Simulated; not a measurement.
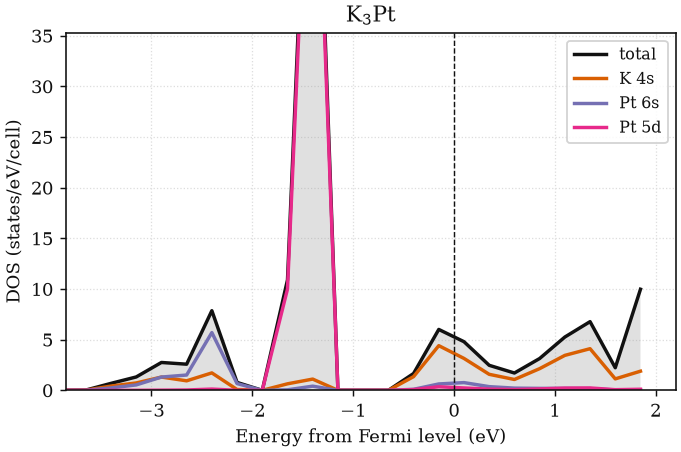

Density of states. Energies are counted from the Fermi level. The partial curves are projected on Löwdin-orthogonalised atomic shells; they sum to less than the total at higher energies, where shells without a projector contribute.

System: K3Pt, space group Pm-3n, 8 atoms in the cell, a structure borrowed from another compound.

```cif
data_structure
_symmetry_space_group_name_H-M 'Pm-3n'
_symmetry_Int_Tables_number 223
_cell_length_a 6.5347
_cell_length_b 6.5347
_cell_length_c 6.5347
_cell_angle_alpha 90.000
_cell_angle_beta 90.000
_cell_angle_gamma 90.000
_cell_volume 279.05
loop_
_atom_site_label
_atom_site_type_symbol
_atom_site_symmetry_multiplicity
_atom_site_Wyckoff_symbol
_atom_site_fract_x
_atom_site_fract_y
_atom_site_fract_z
_atom_site_occupancy
K1 K 6 c 0.25000 0.00000 0.50000 1
Pt1 Pt 2 a 0.00000 0.00000 0.00000 1
```

Level of theory: DFT with PBE, PAW plane waves, no spin polarisation, 5×5×5 k mesh, 420 eV cutoff.

Metal or insulator, and how many states lie at the Fermi level?

It is a metal. The density of states at the Fermi level is about 5.4 per eV and cell (mean within 0.25 eV), or 0.68 per atom.

Which states dominate at the Fermi level?

By projected weight, the states within 0.3 eV of the Fermi level are K 4s (80 %) and Pt 6s (15 %).

Where is the centre of the Pt 5d band?

Over the range shown, the centre of the Pt 5d weight lies 1.4 eV below the Fermi level, and the shell is essentially full.

The structure was built from a prototype or by substitution, so it need not be a known phase. Spin-orbit coupling is left out, which matters for Pt.

Cost: the run behind this (8 atoms in its input) took 75 s of wall time on one thread (processor not recorded). The program was a development build.
